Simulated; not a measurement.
# CH₃AlClMg (SMILES [Al][CH2][MgH-][Cl]) (charge −1): what the fields show

```yaml
atoms:
  - { symbol: C, position_ang: [2.5911, 0.6168, 0.8681] }
  - { symbol: Al, position_ang: [4.3048, 1.0349, 0.1551] }
  - { symbol: Cl, position_ang: [2.3269, -3.0174, -0.1398] }
  - { symbol: Mg, position_ang: [1.5416, -0.8167, -0.4360] }
  - { symbol: H, position_ang: [2.5687, -0.0064, 1.7864] }
  - { symbol: H, position_ang: [1.8516, 1.4380, 0.9550] }
  - { symbol: H, position_ang: [0.1846, -0.4573, -1.5059] }
```

Geometry: PBE0-D3(BJ)/def2-SVPD.

All numbers below come from isolated molecule in a Gaussian basis; Kohn-Sham density functional theory, functional PBE0.

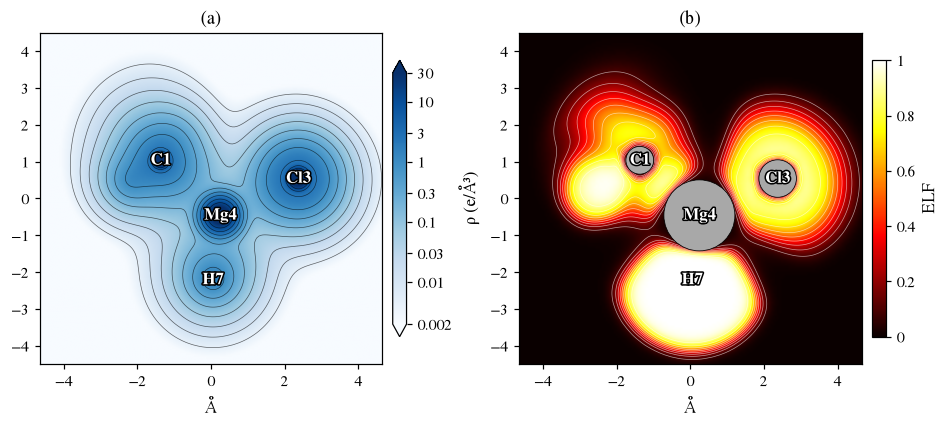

Figure 1. (a) electron density; (b) ELF on the plane of atoms C1, Mg4 and H7. Grey discs cover the atomic cores in the ELF map.

**Interpret the plot.**

- Atoms in the plane: C, Cl, Mg and H.
- C–Mg (2.20 Å): ρ is about 0.36 e/Å³ halfway; the ELF peaks at about 0.90 in the valence shell of C, 0.9 Å from its nucleus, and is about 0.70 at the midpoint.
- Mg–Cl (2.36 Å): the density is about 0.4 e/Å³ at the midpoint; the ELF peaks at about 0.90 in the valence shell of Cl, 0.9 Å from its nucleus, and falls to about 0.05 next to Mg (a largely ionic contact).
- Mg–H (1.77 Å): ρ is about 0.32 e/Å³ halfway; the ELF climbs to about 1 towards the hydrogen.

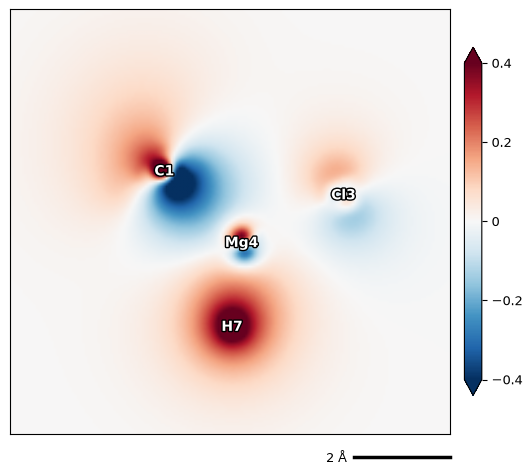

Figure 2. The HOMO−1 on the plane of atoms C1, Mg4 and H7 (values in Å⁻³ᐟ²; the overall sign is arbitrary).

**Where does this orbital lie, and at what energy?**

Its weight (Hirshfeld) is mainly on C1 (about 25 %), Al2 (about 25 %), H7 (about 25 %) and Mg4 (about 15 %). Its energy is −2.57 eV.

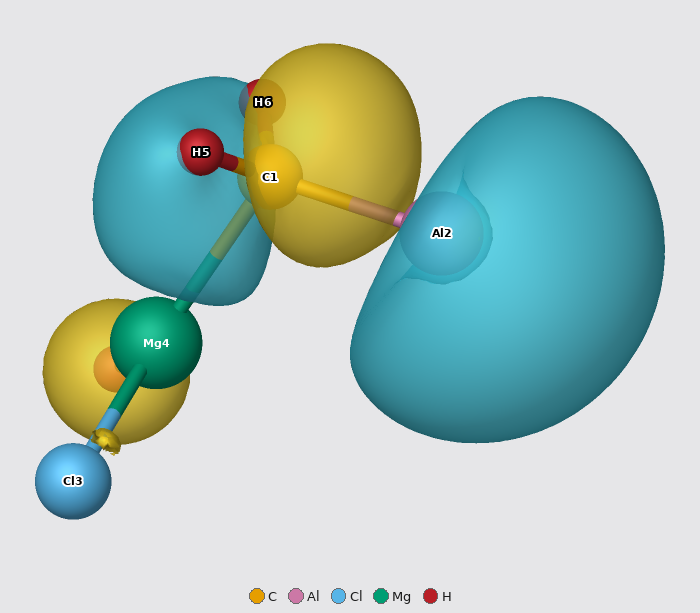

Figure 3. The HOMO at ±0.08 Å⁻³ᐟ² (yellow and cyan are the two phases), seen at an oblique angle.

**What is the character of this orbital?**

By Hirshfeld shares it lies mainly on Al2 (about 60 %) and C1 (about 25 %). Its energy is −1.68 eV.

Timing: the run behind this (7 atoms in its input) needed 4.5 s on 2 threads of Arm Neoverse V2. The command was `dft run input.yaml --threads 2 --pin off --max-ram 4350MiB --events-out events.jsonl --progress --plain --runs-dir runs`. The host was shared, so the time is rough. The program was a development build.
